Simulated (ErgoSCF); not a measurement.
# SiH2F2 (SiF2H2): levels of theory compared

Wanted: a comparison of 5 runs (HF/STO-3G, HF/def2-SVP, PBE/STO-3G, PBE0/def2-SVP, B3LYP/def2-TZVP) of SiH2F2 (SiF2H2). 

The results are computed with ErgoSCF 3.8.

## 1. The structure to begin with

The species is SiH2F2 (5 atoms), meant as a singlet with charge 0. SMILES: `[H][Si]([H])(F)F`. The shape is that of a GFN2-xTB optimisation.

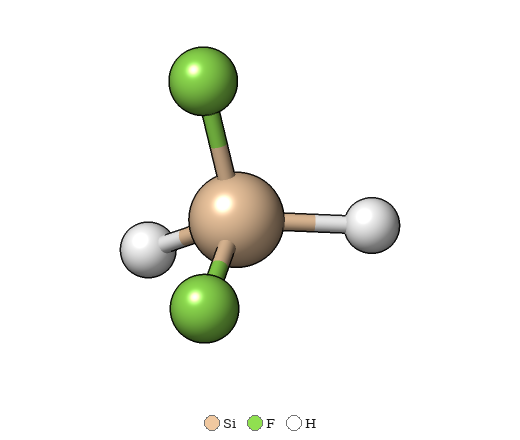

Viewed from a chosen angle; silicon light orange, fluorine green, hydrogen white.

## 2. A single-point energy at HF/STO-3G (run 1)

File molecule.xyz:

```xyz
5
F2H2Si
Si    -0.091360     0.000560    -0.064290
F      0.009240    -0.018840     1.526500
F      1.436020     0.010630    -0.519740
H     -0.680140     1.257800    -0.455540
H     -0.673740    -1.250150    -0.486920
```

File ergo.in:

```
# single point, F2H2Si
set_nthreads(1)
molecule "molecule.xyz"
basis = "STO-3G"
scf.output_mulliken_pop = 1
tmpdir = "."
scf.max_number_of_iterations = 120
scf.use_diagonalization = 1
run "HF"
```

The basis set STO-3G is read from a file made from the Basis Set Exchange's data (not shown).

Run with:

```bash
$ ergo ergo.in
```

Log:

```text
[...]
INSC SCF_general constructor, number of basis functions: 21
[...]
INSC Energy   1 =       -446.50455515082
[...]
INDE E_LUMO =          0.47107987170
[...]
INSC Energy  11 =       -482.86817966486  ( diff     -0.000000000000455 )
[...]
RESC CONVERGED after  11 iterations.
RESC FINAL ENERGY:       -482.86817966486
[...]
INSC SCF: dipole_moment_x [atomic units] =      -0.56533259
INSC SCF: dipole_moment_y [atomic units] =       0.00308003
INSC SCF: dipole_moment_z [atomic units] =      -0.39604194
[...]
```

It took 0.95 s on 1 thread of Arm Neoverse V2, shared host; peak memory 0.26 GiB.

## 3. A single-point energy at HF/def2-SVP (run 2)

File input.ego:

```
set_nthreads("env")
scf.use_diagonalization = 1
basis = "def2-SVP"
tmpdir = "."
scf.output_mulliken_pop = 1
scf.max_number_of_iterations = 120
molecule_inline Angstrom
Si      -0.091360       0.000560      -0.064290
F        0.009240      -0.018840       1.526500
F        1.436020       0.010630      -0.519740
H       -0.680140       1.257800      -0.455540
H       -0.673740      -1.250150      -0.486920
EOF
run "HF"
```

The basis set def2-SVP is read from a file made from the Basis Set Exchange's data (not shown).

Run with:

```bash
$ ergo input.ego
```

Log:

```text
[...]
INSC SCF_general constructor, number of basis functions: 56
[...]
INSC Energy   1 =       -232.05408384279
[...]
INDE E_LUMO =          0.15204922663
[...]
INSC Energy  17 =       -488.83589333803  ( diff      0.000000000001592 )
[...]
RESC CONVERGED after  17 iterations.
RESC FINAL ENERGY:       -488.83589333803
[...]
INSC SCF: dipole_moment_x [atomic units] =      -0.76779569
INSC SCF: dipole_moment_y [atomic units] =       0.00439317
INSC SCF: dipole_moment_z [atomic units] =      -0.53728984
[...]
```

Wall time 7.5 s (1 thread of Arm Neoverse V2, shared host); peak memory 0.26 GiB.

Run 3 isn't shown in full; the table further down has it.

## 4. A single-point energy at PBE0/def2-SVP (run 4)

File ergo.in:

```
set_nthreads(1)
molecule_inline
Si -0.17264538 0.00105825 -0.12149049
F  0.01746107 -0.03560244 2.88466693
F  2.71368451 0.02008779 -0.98216626
H  -1.28527833 2.37689752 -0.86084584
H  -1.27318408 -2.36244111 -0.92014544
EOF
XC.angint = 41
spin_polarization = 0
XC.radint = 1e-11
basis = "def2-SVP"
tmpdir = "."
scf.max_number_of_iterations = 120
XC.sparse_mode = 0
scf.output_mulliken_pop = 1
scf.use_diagonalization = 1
run "PBE0"
```

The basis set def2-SVP is read from a file made from the Basis Set Exchange's data (not shown).

Run with:

```bash
$ ergo < ergo.in
```

Log:

```text
[...]
INDF Weighted mixed functional:
[...]
INSC Energy   1 =       -240.14113900900
[...]
INDE E_LUMO =          0.02472765955
[...]
INSC Energy  17 =       -489.91939689066  ( diff      0.000000000000682 )
[...]
RESC CONVERGED after  17 iterations.
RESC FINAL ENERGY:       -489.91939689066
[...]
INSC SCF: dipole_moment_x [atomic units] =      -0.63429266
INSC SCF: dipole_moment_y [atomic units] =       0.00364602
INSC SCF: dipole_moment_z [atomic units] =      -0.44394256
[...]
```

Run time: 10 s. Hardware: 1 thread of Arm Neoverse V2, shared host; peak memory 0.26 GiB.

## 5. A single-point energy at B3LYP/def2-TZVP (run 5)

File input.ego:

```
set_nthreads("env")
molecule_inline Angstrom
Si      -0.091360       0.000560      -0.064290
F        0.009240      -0.018840       1.526500
F        1.436020       0.010630      -0.519740
H       -0.680140       1.257800      -0.455540
H       -0.673740      -1.250150      -0.486920
EOF
XC.sparse_mode = 0
scf.output_mulliken_pop = 1
spin_polarization = 0
basis = "def2-TZVP"
scf.max_number_of_iterations = 120
tmpdir = "."
XC.angint = 41
XC.radint = 1e-11
scf.use_diagonalization = 1
run "B3LYP-G"
```

The basis set def2-TZVP is read from a file made from the Basis Set Exchange's data (not shown).

Run with:

```bash
$ ergo < input.ego
```

Log:

```text
[...]
INDF Weighted mixed functional:
[...]
INSC Energy   1 =       -159.05893576183
[...]
INDE E_LUMO =         -0.00719762068
[...]
INSC Energy  16 =       -490.63089132516  ( diff     -0.000000000013983 )
[...]
RESC CONVERGED after  16 iterations.
RESC FINAL ENERGY:       -490.63089132516
[...]
INSC SCF: dipole_moment_x [atomic units] =      -0.62862410
INSC SCF: dipole_moment_y [atomic units] =       0.00360706
INSC SCF: dipole_moment_z [atomic units] =      -0.43986292
[...]
```

Run time: 97 s. Hardware: 1 thread of Arm Neoverse V2, shared host; peak memory 0.28 GiB.

## 6. All runs side by side

```tsv
run	level	integration grid	radint	energy (Eh)	dipole moment (D)	wall time
1	HF/STO-3G	–	–	-482.868180	1.75	0.95 s
2	HF/def2-SVP	–	–	-488.835893	2.38	7.5 s
3	PBE/STO-3G	Turbo	1e-11	-483.768024	0.91	1.8 s
4	PBE0/def2-SVP	Turbo	1e-11	-489.919397	1.97	10 s
5	B3LYP/def2-TZVP	Turbo	1e-11	-490.630891	1.95	97 s
```

## 7. Summary of results

| quantity | value |
| --- | --- |
| run 5: total energy | -490.63089 Eh |
| run 5: dipole moment | 1.95 D |

The dipole moment (its size) runs from 0.91 D (PBE/STO-3G) to 2.38 D (HF/def2-SVP). The two ends differ in method and basis. Totals of different functionals can't be ranked against each other. In runs 1, 3 the basis is minimal, so the values are rough. All runs together took 2 min, the longest 97 s.
